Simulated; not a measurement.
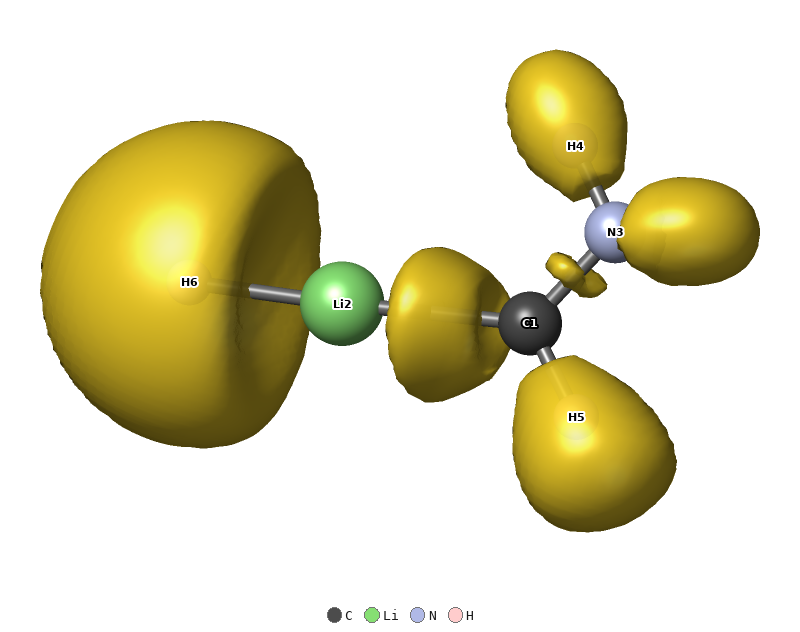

The picture shows: CH3LiN (SMILES [LiH-][CH]=N) (charge −1). Isosurface of the ELF at 0.85 (yellow), seen at a tilt. Only the valence region is drawn (cores and ρ < 0.01 e/Å³ removed).

Geometry: BLYP-D3(BJ)/def2-SVPD.

Level of theory: isolated molecule in a Gaussian basis; Kohn-Sham density functional theory, functional PBE0.

```json
{"atom": "C", "x (Å)": "0.2968", "y (Å)": "-1.1112", "z (Å)": "-0.2034"}
{"atom": "Li", "x (Å)": "0.1766", "y (Å)": "0.8734", "z (Å)": "0.4819"}
{"atom": "N", "x (Å)": "0.0292", "y (Å)": "-1.5494", "z (Å)": "-1.4139"}
{"atom": "H", "x (Å)": "-0.2617", "y (Å)": "-0.7467", "z (Å)": "-2.0087"}
{"atom": "H", "x (Å)": "0.6116", "y (Å)": "-2.0059", "z (Å)": "0.4255"}
{"atom": "H", "x (Å)": "0.0620", "y (Å)": "2.5119", "z (Å)": "0.9923"}
```

What do the ELF domains correspond to?

Answer. The surface consists of one region between bonded C–N atoms (shared pairs), three regions around hydrogen nuclei, one lobe of the valence shell of C pointing towards Li and one lobe on N, pointing away from the bonds (lone pairs).

Values along some short contacts:
C–N (1.31 Å): the ELF peaks at about 0.90 between the atoms, as expected for localised, covalent bonding. C–Li (2.10 Å): the ELF peaks at about 1 in the valence shell of C, 0.8 Å from its nucleus, and is about 0.95 at the midpoint.

Timing: the run behind this (6 atoms in its input) took 7.2 s (wall time) on one thread of Intel Xeon at 2.5 GHz (Skylake/Cascade Lake). Command: `dft run input.yaml --threads 1 --pin off --max-ram 2610MiB --events-out events.jsonl --progress --plain --runs-dir runs`. The host was shared with other jobs. The program was a development build.
